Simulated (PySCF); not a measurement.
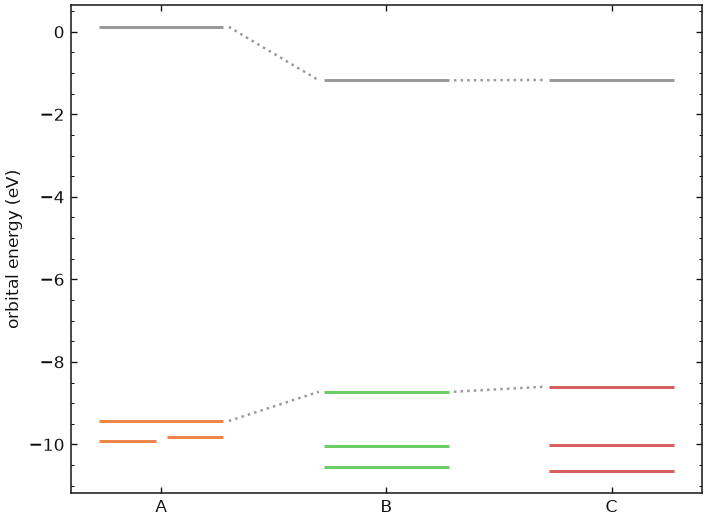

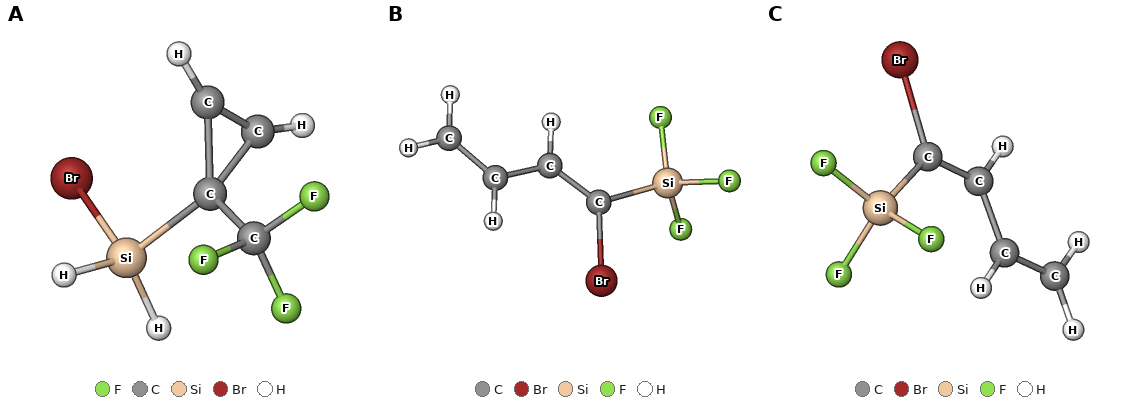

Related molecules: A is C₄H₄BrF₃Si, SMILES FC(F)(F)C1([SiH2]Br)C=C1; B is C₄H₄BrF₃Si, SMILES C=C/C=C(\Br)[Si](F)(F)F; C is C₄H₄BrF₃Si, SMILES C=C/C=C(/Br)[Si](F)(F)F. Frontier orbital energies, CAM-B3LYP/def2-SVPD, PySCF, at a GFN2-xTB geometry (no frequency check); drawn are at most three filled levels and, in grey, the LUMO with any level within 0.03 eV of it; dotted lines join the HOMOs and the LUMOs.

What does the change do to the frontier levels?

Answer. From A to B the HOMO rises by 0.71 eV and the LUMO falls by 1.29 eV, so the separation goes from 9.55 to 7.55 eV. From A to C the HOMO rises by 0.83 eV and the LUMO falls by 1.28 eV, so the separation goes from 9.55 to 7.44 eV.

Caveats, for all or some of the runs: empty levels above zero depend strongly on the basis; one conformer of a flexible molecule; spin-orbit coupling is left out, and with Br it can shift these levels and split any degenerate set; the tight-binding geometry is rougher than a DFT one and adds to the error.

Timing: 3 timed runs behind this (TDDFT CAM-B3LYP/def2-SVPD; inputs of 13 atoms) took 2.4 to 2.5 min of wall time each, on one thread of Arm Neoverse N1. The hosts were shared with other jobs.
